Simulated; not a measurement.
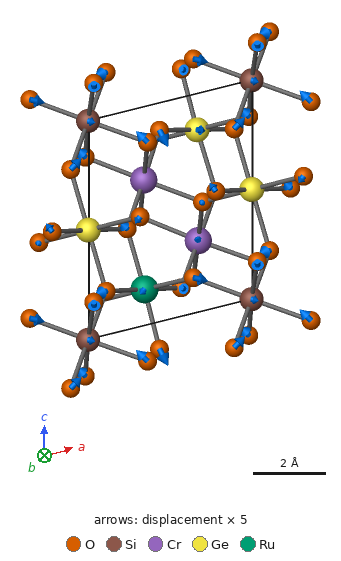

This is a relaxation of a crystal of Cr2SiGe2RuO12 (a generated structure, set up in P1) (coarse preliminary run). The starting structure is drawn; blue arrows show the displacements (the part carried along by the change of the cell is left out), 5 times their true length.

Style: ball-and-stick. Shown: the cell of the calculation, along the b axis.

Case: elements placed on the rutile lattice with like neighbours.

Level of theory: DFT PBE, scalar-relativistic, plane waves, PAW. Settings: plane-wave cutoff 420 eV; k-point mesh 3 × 3 × 2; occupations gaussian; smearing width 0.1 eV; mesh shifted by (0, 0, 0.5); collinear spin; cell and atoms relaxed; force threshold 0.04 eV/Å; at most 50 steps.

Question: Which element moves most?

Answer: Oxygen: up to 0.11 Å, against 0.06 Å for germanium.

Question: Describe the change and its energy.

Answer: The largest move relative to the cell is that of an O atom, 0.11 Å along [1 0 −2]. By element the largest moves are O 0.11 Å, Ge 0.06 Å, Si 0.05 Å, Ru 0.04 Å, Cr 0.03 Å. The drawn cell changes as follows: a 4.965 → 5.302 Å (+6.8 %), b 4.965 → 5.303 Å (+6.8 %), c 6.480 → 6.932 Å (+7.0 %), α 71.9° → 72.6°, β 71.9° → 72.6°, γ 72.7° → 72.5°; the volume changes by +22.7 %. Some distances before and after: Cr–Cr 2.727 → 2.954 Å, O–Ru 1.728 → 1.950 Å, O–Ru 1.773 → 1.975 Å, O–Ru 1.796 → 1.989 Å. Among the angles between lasting bonds that change: Si–O–Ge 128.6° → 134.9°, O–Ge–O 179.2° → 173.0°, O–Cr–O 80.7° → 74.7°. The space group (tolerance 0.01 Å) goes from P1 (No. 1) to Cm (No. 8). The energy falls by 484 meV per atom in 6 accepted moves (9 points after the start). Largest force component: 4.4 eV/Å at the start, 0.0078 eV/Å at the end. The pressure goes from 87.47 to 0.06 GPa. The line search rejected the trial step at point 3 of the run, counted from 0. At 2 points the geometry stayed and the basis and grid were re-selected for the new cell (energy shift of 28.2 meV per atom at most each time). The run took 2.4 min on 4 threads of Intel(R) Xeon(R) Platinum 8488C (Sapphire Rapids), on a shared host, peak memory 0.85 GiB.

Limits of the set-up: the k-point mesh may be coarse for a cell with partly filled bands.
